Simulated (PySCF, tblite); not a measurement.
# C₃H₈AsBO: geometry, infrared bands and NMR shifts

What infrared bands and NMR shifts should C₃H₈AsBO (`C=CCOB[AsH2]`) show?

Computed with tblite 0.8.0 and PySCF 2.14.0, with density-fitted response routines of our own, on a single molecule in the gas phase. Atoms count from 0, in the outputs and in this text.

## 1. The starting structure

14 atoms, charge 0, multiplicity 1; geometry from: force field or distance geometry start.

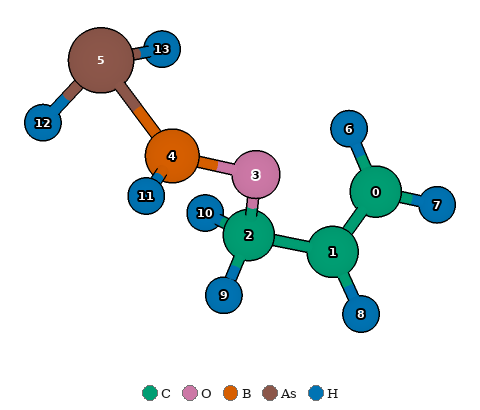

As it starts; carbon teal, oxygen pink, boron orange, arsenic brown, hydrogen blue, atoms numbered; sticks join atoms by distance.

## 2. Optimising the geometry with GFN2-xTB

The job: settings as JSON, then the geometry in Å.

```
{"job": {"kind": "relax", "xc": "GFN2-xTB", "basis": "xTB"}, "charge": 0, "multiplicity": 1}
C      2.104300     0.958300     0.746500
C      1.800900     0.265400    -0.362300
C      0.406200    -0.143400    -0.671100
O     -0.071800    -1.014200     0.312500
B     -1.469600    -1.376300     0.027700
As    -3.000300    -0.283000     0.817000
H      1.316300     1.258100     1.439700
H      3.128300     1.249800     0.960100
H      2.610600    -0.015800    -1.033600
H      0.398800    -0.638400    -1.668600
H     -0.225300     0.785900    -0.730400
H     -1.712400    -2.316500    -0.654100
H     -3.269100     0.434100    -0.534600
H     -2.017600     0.835500     1.314100
```

Command:

```console
OMP_NUM_THREADS=1 python probes_run.py task.json out
```

One launch serves the whole session: the jobs run in the order shown.

The program printed:

```text
step      E/eV     max force
  0    -492.92533    2.667
  1    -493.08277    1.451
  2    -493.13738    1.130
  3    -493.16456    0.474
  4    -493.18068    0.288
  5    -493.19210    0.331
  6    -493.20459    0.372
  7    -493.21664    0.285
  8    -493.22486    0.243
  9    -493.23146    0.261
 10    -493.23865    0.306
 11    -493.24886    0.358
 12    -493.26455    0.436
 13    -493.28769    0.538
 14    -493.31788    0.676
 15    -493.36266    0.726
 16    -493.41289    0.667
 17    -493.45789    0.601
 18    -493.49685    0.571
 19    -493.51543    0.932
 20    -493.57268    0.703
 21    -493.62722    0.562
 22    -493.69815    0.636
 23    -493.74769    0.643
 24    -493.82156    0.744
 25    -493.90152    0.731
 26    -493.93234    0.777
 27    -493.94745    1.061
 28    -493.99685    0.356
 29    -494.01348    0.302
 30    -494.04448    0.380
 31    -494.05266    0.340
 32    -494.06078    0.194
 33    -494.06523    0.124
 34    -494.06969    0.132
 35    -494.07356    0.140
 36    -494.07777    0.158
 37    -494.08150    0.144
 38    -494.08446    0.129
 39    -494.08687    0.143
 40    -494.08947    0.119
 41    -494.09201    0.112
 42    -494.09400    0.106
 43    -494.09537    0.097
 44    -494.09660    0.114
 45    -494.09801    0.103
 46    -494.09965    0.093
 47    -494.10138    0.096
 48    -494.10328    0.126
 49    -494.10563    0.156
 50    -494.10859    0.179
 51    -494.11195    0.155
 52    -494.11578    0.153
 53    -494.12037    0.205
 54    -494.12611    0.221
 55    -494.12969    0.230
 56    -494.13217    0.182
 57    -494.13418    0.101
 58    -494.13534    0.074
 59    -494.13670    0.084
 60    -494.13802    0.095
 61    -494.13915    0.071
 62    -494.13987    0.047
 63    -494.14035    0.054
 64    -494.14075    0.055
 65    -494.14119    0.053
 66    -494.14168    0.065
 67    -494.14219    0.083
 68    -494.14262    0.061
 69    -494.14296    0.062
 70    -494.14323    0.038
 71    -494.14351    0.036
 72    -494.14373    0.046
 73    -494.14397    0.044
 74    -494.14425    0.047
 75    -494.14469    0.058
 76    -494.14537    0.072
 77    -494.14624    0.082
 78    -494.14714    0.080
 79    -494.14798    0.093
 80    -494.14899    0.107
 81    -494.15035    0.142
 82    -494.15162    0.122
 83    -494.15260    0.078
 84    -494.15340    0.082
 85    -494.15390    0.095
 86    -494.15463    0.097
 87    -494.15518    0.056
 88    -494.15567    0.046
 89    -494.15595    0.056
 90    -494.15652    0.064
 91    -494.15715    0.055
 92    -494.15790    0.064
 93    -494.15854    0.057
 94    -494.15900    0.046
 95    -494.15925    0.061
 96    -494.15945    0.049
 97    -494.15963    0.037
 98    -494.15985    0.028
 99    -494.15997    0.019
100    -494.16008    0.023
101    -494.16014    0.020
102    -494.16019    0.020
103    -494.16023    0.017
104    -494.16029    0.020
105    -494.16039    0.027
106    -494.16055    0.034
107    -494.16076    0.038
108    -494.16094    0.027
109    -494.16105    0.027
110    -494.16115    0.028
111    -494.16129    0.029
112    -494.16147    0.038
113    -494.16167    0.035
114    -494.16186    0.035
115    -494.16208    0.032
116    -494.16233    0.038
117    -494.16261    0.043
118    -494.16288    0.046
119    -494.16323    0.046
120    -494.16366    0.063
121    -494.16413    0.035
122    -494.16446    0.039
123    -494.16465    0.028
124    -494.16473    0.026
125    -494.16487    0.030
126    -494.16506    0.038
127    -494.16533    0.042
128    -494.16558    0.042
129    -494.16582    0.049
130    -494.16610    0.051
131    -494.16629    0.048
132    -494.16655    0.037
133    -494.16674    0.017
134    -494.16680    0.032
135    -494.16685    0.019
136    -494.16687    0.013
137    -494.16690    0.013
138    -494.16692    0.011
139    -494.16693    0.009
```

Hardware: 1 thread of Arm Neoverse N1, shared host.

Relaxation path: (not every step is listed)

```
step  energy from step 0 (eV)  largest force (eV/Å)
   0                   0.0000                2.6666
   1                  -0.1574                1.4509
   2                  -0.2121                1.1299
   3                  -0.2392                0.4741
   4                  -0.2554                0.2881
   5                  -0.2668                0.3310
   6                  -0.2793                0.3724
   7                  -0.2913                0.2850
   8                  -0.2995                0.2431
  20                  -0.6474                0.7027
  32                  -1.1355                0.1940
  44                  -1.1713                0.1138
  56                  -1.2068                0.1823
  68                  -1.2173                0.0608
  80                  -1.2237                0.1066
  92                  -1.2326                0.0644
 104                  -1.2350                0.0202
 116                  -1.2370                0.0383
 128                  -1.2403                0.0422
 134                  -1.2415                0.0323
 135                  -1.2415                0.0187
 136                  -1.2415                0.0134
 137                  -1.2416                0.0128
 138                  -1.2416                0.0114
 139                  -1.2416                0.0088
```

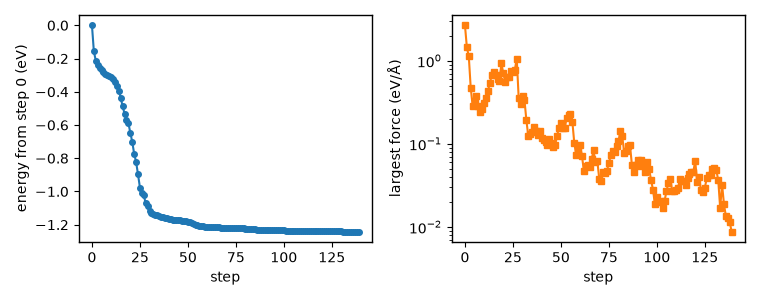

Energy and largest force along the relaxation.

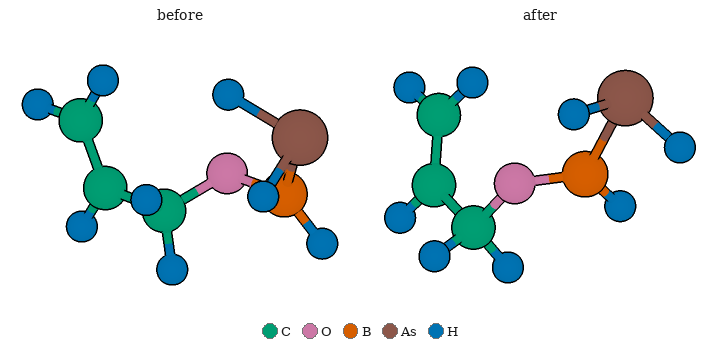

Before and after, at one scale.

Distances of close pairs at the start and the end, largest changes first:

```
   bond  before (Å)  after (Å)  change (Å)
  O3–B4       1.472      1.326      -0.146
As5–H13       1.570      1.499      -0.071
As5–H12       1.553      1.504      -0.050
 C2–H10       1.125      1.098      -0.027
  C0–C1       1.342      1.319      -0.023
 B4–As5       2.040      2.021      -0.019
  C1–C2       1.486      1.502      +0.016
  C0–H6       1.091      1.079      -0.013
```

The next job starts from the end point, and lists it.

## 3. Vibrational analysis with GFN2-xTB

The job: settings as JSON, then the geometry in Å.

```
{"job": {"kind": "ir", "xc": "GFN2-xTB", "basis": "xTB"}, "charge": 0, "multiplicity": 1}
C      1.965870     0.476972     0.883069
C      1.881695     0.274123    -0.417254
C      0.597832     0.112879    -1.180508
O     -0.534880     0.262379    -0.359961
B     -1.271204    -0.730758     0.118199
As    -2.692663    -0.171523     1.441783
H      1.084890     0.550321     1.500976
H      2.914178     0.583359     1.380379
H      2.766199     0.205158    -1.036073
H      0.592057    -0.875185    -1.665707
H      0.544048     0.880736    -1.963857
H     -1.052975    -1.860050    -0.173804
H     -3.811775    -0.833694     0.686945
H     -2.983950     1.124810     0.748712
```

The program printed:

```text
mode    cm-1     km/mol
  1      40.4      0.37
  2      71.1      0.48
  3     105.8      0.23
  4     119.5      0.89
  5     182.9      1.02
  6     286.3      1.08
  7     289.9      1.87
  8     540.3     15.30
  9     545.5     14.24
 10     567.3     10.43
 11     621.1     25.79
 12     719.3     15.13
 13     786.1     40.32
 14     895.5      9.79
 15     919.4      5.75
 16     962.6     14.65
 17     991.4      1.49
 18    1004.5    202.76
 19    1021.7     18.57
 20    1062.7     80.72
 21    1095.5     15.00
 22    1209.0     31.64
 23    1275.3      1.35
 24    1299.3    187.95
 25    1329.0     74.65
 26    1402.0      0.62
 27    1445.4      2.45
 28    1718.2     12.18
 29    1894.1    731.69
 30    1930.7    740.09
 31    2469.4    212.29
 32    2859.0     43.68
 33    2903.2     34.39
 34    3062.2     35.82
 35    3094.0     19.89
 36    3131.2     41.97
```

The strongest bands and the atoms that carry them (share of the mass-weighted mode):

```
cm⁻¹  km/mol                                atoms
1004   202.8                   H12 49 %, H13 48 %
1063    80.7                             H11 56 %
1299   187.9   O3 28 %, B4 27 %, H9 24 %, C2 15 %
1329    74.7  H10 30 %, H9 21 %, O3 17 %, B4 16 %
1894   731.7                             H12 98 %
1931   740.1                             H13 98 %
2469   212.3                             H11 93 %
2859    43.7                              H9 86 %
```

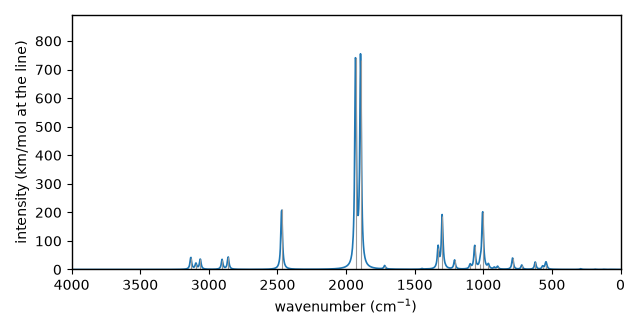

The infrared spectrum from these modes, unscaled. Lines are broadened to a width of 14 cm⁻¹ (Lorentzian).

## 4. NMR shieldings: PBE0/pcSseg-1

Settings changed since step 3:

```diff
@@ -1,2 +1,2 @@
-{"job": {"kind": "ir", "xc": "GFN2-xTB", "basis": "xTB"}, "charge": 0, "multiplicity": 1}
+{"job": {"kind": "nmr", "xc": "PBE0", "basis": "pcSseg-1"}, "charge": 0, "multiplicity": 1}
 C      1.965870     0.476972     0.883069
```

With the program's defaults for keys left out, this is: GIAO PBE0/pcSseg-1 NMR shielding, non-relativistic, gas phase.

The program printed:

```text
coarse grid: 53008 points
cycle   1  E = -2454.2049419372  dE = -1.971e-01  |g| = 8.749e-01  |ddm| = 3.313e+00
cycle   2  E = -2454.1115780786  dE =  9.336e-02  |g| = 1.023e+00  |ddm| = 1.293e+00
cycle   3  E = -2454.2728080291  dE = -1.612e-01  |g| = 2.621e-01  |ddm| = 1.023e+00
cycle   4  E = -2454.2845964475  dE = -1.179e-02  |g| = 4.838e-02  |ddm| = 1.981e-01
cycle   5  E = -2454.2849182540  dE = -3.218e-04  |g| = 9.461e-03  |ddm| = 4.201e-02
cycle   6  E = -2454.2849392998  dE = -2.105e-05  |g| = 1.476e-03  |ddm| = 1.226e-02
cycle   7  E = -2454.2849399383  dE = -6.385e-07  |g| = 5.270e-04  |ddm| = 2.238e-03
final grid: 112096 points
cycle   8  E = -2454.2849804789  dE = -1.625e-08  |g| = 6.292e-04  |ddm| = 1.674e-03
cycle   9  E = -2454.2849804202  dE =  5.871e-08  |g| = 8.044e-04  |ddm| = 1.292e-03
cycle  10  E = -2454.2849805844  dE = -1.642e-07  |g| = 1.052e-04  |ddm| = 7.162e-04
cycle  11  E = -2454.2849805873  dE = -2.909e-09  |g| = 1.576e-05  |ddm| = 9.303e-05
cycle  12  E = -2454.2849805873  dE = -5.184e-11  |g| = 2.484e-06  |ddm| = 1.430e-05
converged SCF energy = -2454.2849805873

GIAO shielding tensors (ppm)
atom      isotropic    diamagn.    paramagn.     s11        s22        s33       span
  0 C       67.008     254.977    -187.968    -47.473     68.983    179.516    226.989
  1 C       42.548     258.321    -215.773    -75.032     53.340    149.337    224.369
  2 C      107.103     242.856    -135.752     81.069     89.119    151.122     70.053
  3 O      108.534     398.708    -290.174    -86.876     80.891    331.587    418.463
  4 B       40.109     194.021    -153.911    -18.368     47.323     91.372    109.741
  5 As    1864.182    2879.241   -1015.060   1735.725   1829.537   2027.283    291.558
  6 H       26.069      32.748      -6.679     23.740     24.672     29.794      6.055
  7 H       26.093      28.370      -2.277     24.039     25.248     28.992      4.953
  8 H       25.517      29.526      -4.009     24.373     25.061     27.116      2.743
  9 H       26.974      29.738      -2.764     23.186     26.997     30.738      7.552
 10 H       26.426      28.672      -2.246     22.400     25.888     30.990      8.591
 11 H       25.220      30.934      -5.714     22.106     24.951     28.602      6.496
 12 H       29.356      29.176       0.180     22.631     24.100     41.336     18.705
 13 H       29.305      30.476      -1.171     22.059     25.095     40.760     18.700
```

Run time: 52 s. Hardware: 1 thread of Arm Neoverse N1, shared host; peak memory 0.82 GiB.

Shifts follow as δ = σ(reference) − σ, with reference shieldings (ppm) from runs at the same level and on the same kind of geometry: 1H TMS 31.72, 13C TMS 186.9, 17O H2O 336.1, 11B BF3·OEt2 100.1, 75As AsH3 1989. The references are single molecules in the gas phase, so shifts against H2O, NH3, PH3, H3PO4 or CFCl3 are not on the usual liquid scales and can be off by tens of ppm. Shifts against hydride references such as AlH4− lie on their own scale. Atoms listed in one row are averaged.

```
   atoms                                 environment  σ (ppm)  δ (ppm)
      C1                                   alkene CH     42.5    144.4
      C0                        terminal =CH2 carbon     67.0    119.9
      C2                 allylic sp3 CH2 bonded to O    107.1     79.8
     H11         hydrogen on a boron bonded to As, O    25.22     6.50
      H8                    hydrogen on an alkene CH    25.52     6.20
      H6          hydrogen on a terminal =CH2 carbon    26.07     5.65
      H7          hydrogen on a terminal =CH2 carbon    26.09     5.62
 H9, H10  hydrogen on an allylic sp3 CH2 bonded to O    26.70     5.02
H12, H13          hydrogen on an arsenic bonded to B    29.33     2.39
      O3                       oxygen bonded to C, B    108.5    227.5
      B4                    boron bonded to As, O, H     40.1     60.0
     As5                    arsenic bonded to B, 2 H     1864      125
```

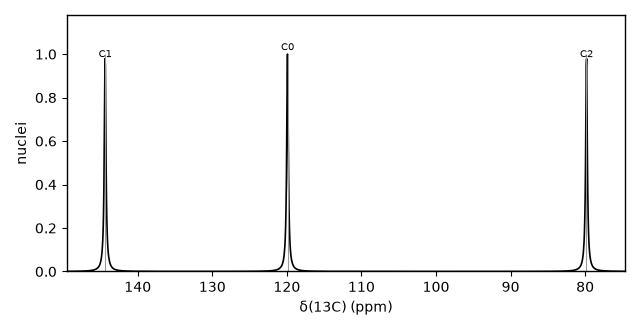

13C lines at the computed shifts, without couplings. Lines are broadened to a width of 0.26 ppm (Lorentzian).

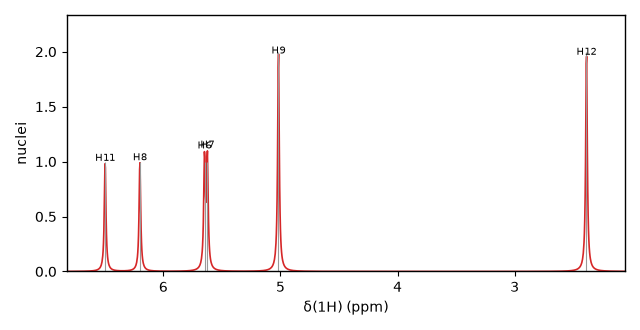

1H lines at the computed shifts, without couplings. Lines are broadened to a width of 0.02 ppm (Lorentzian).

Charges from the same density, by scheme (e):

```
atoms  Mulliken    IAO  Hirshfeld  ESP fit
   C0     -0.14  -0.32      -0.10    -0.55
   C1     -0.31  -0.15      -0.05     0.01
   C2      0.14  -0.05       0.02    -0.01
   O3     -0.47  -0.35      -0.14    -0.29
   B4      0.36   0.07       0.12     0.31
  As5     -0.29   0.08       0.03    -0.26
```

Hirshfeld charges:

C0 -0.10; C1 -0.05; C2 0.02; O3 -0.14; B4 0.12; As5 0.03; H6 0.04; H7 0.05; H8 0.05; H9 0.05; H10 0.05; H11 -0.07; H12 -0.03; H13 -0.03

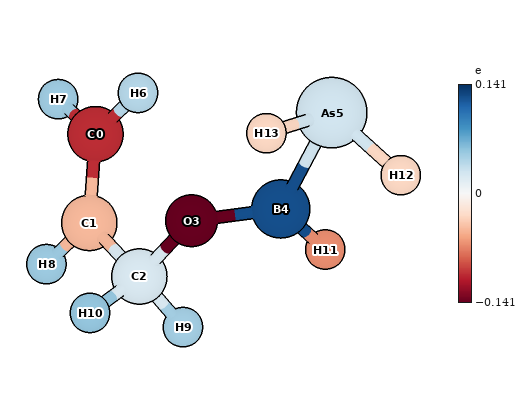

Hirshfeld charges, as colours on the atoms.

Mayer bond orders: C0–C1 2.00, C1–C2 1.02, C2–O3 0.87, O3–B4 1.26, B4–As5 1.00.

The fields below are evaluated on a grid from the run's orbitals.

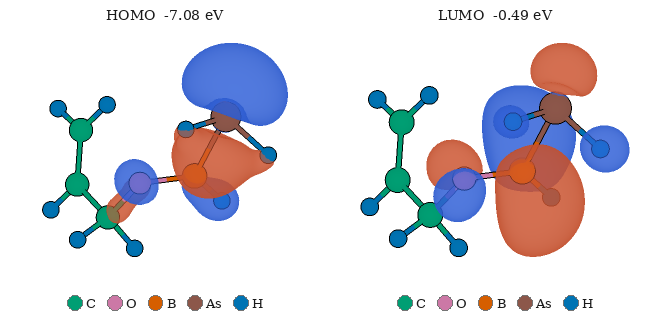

PBE0/pcSseg-1 orbitals near the gap, drawn at the value that encloses 70 % of each; the two colours are the two signs.

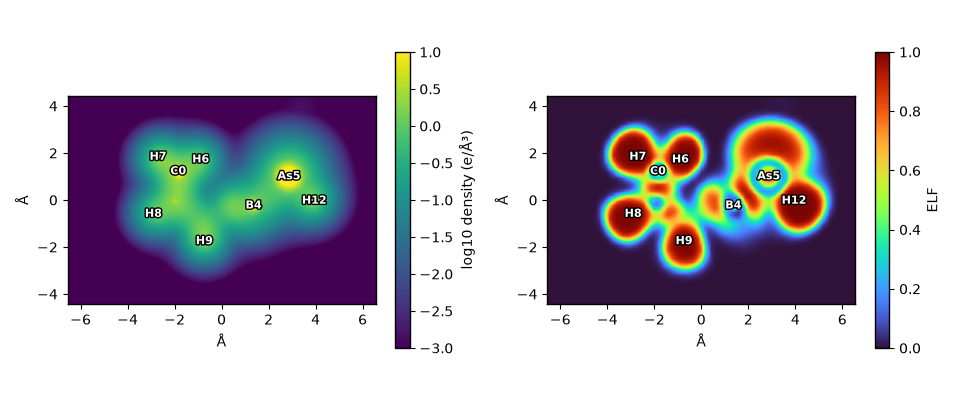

Density (left) and ELF (right) in a plane through or near 8 of the atoms.

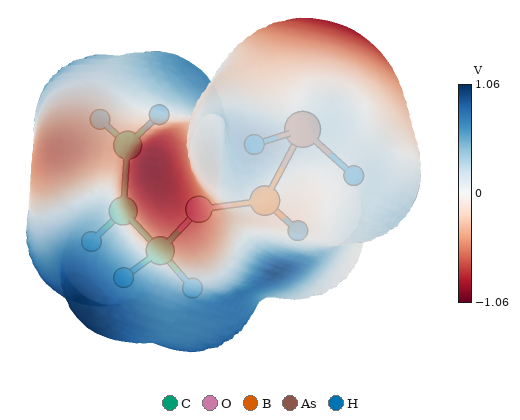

Electrostatic potential on the surface of density 0.002 e/bohr³; red is low, blue high. It runs from -0.90 V near O3 to 1.06 V near H8.

## 5. Results

| quantity | value |
| --- | --- |
| strongest single infrared mode (GFN2-xTB) | 1931 cm⁻¹, 740 km/mol |
| zero-point energy (GFN2-xTB) | 62.7 kcal/mol |
| 13C shifts against TMS (PBE0/pcSseg-1) | 144.4, 119.9, 79.8 ppm |
| 1H shifts against TMS (PBE0/pcSseg-1, means over atoms taken as alike) | 6.50, 6.20, 5.65, 5.62, 5.02, 2.39 ppm |
| 17O shifts against H2O (PBE0/pcSseg-1) | 227.5 ppm |
| 11B shifts against BF3·OEt2 (PBE0/pcSseg-1) | 60.0 ppm |
| 75As shifts against AsH3 (PBE0/pcSseg-1) | 125 ppm |
| surface potential, least and greatest | -0.90 V and 1.06 V |

In words: Relaxing lowered the energy by 1.242 eV in 139 steps; the close pair that moved most is O3–B4, from 1.472 to 1.326 Å. No mode is imaginary among the 36: a minimum at this level. The strongest single mode, at 1931 cm⁻¹, moves mainly H13. Unscaled tight-binding wavenumbers are off by several per cent, some by more. Its intensities can rank the bands wrongly. The most deshielded carbon is C1 (alkene CH), at 144.4 ppm: the olefinic region. At PBE0/pcSseg-1: The largest span, 418 ppm, is at O3, where the paramagnetic term is -290 ppm. By nearest atom (PBE0/pcSseg-1), the HOMO sits on As5 57 %; B4 14 % and the LUMO on B4 48 %; H11 14 %. Spin-orbit coupling is left out, which matters for shieldings and couplings at and beside the heavy atoms.
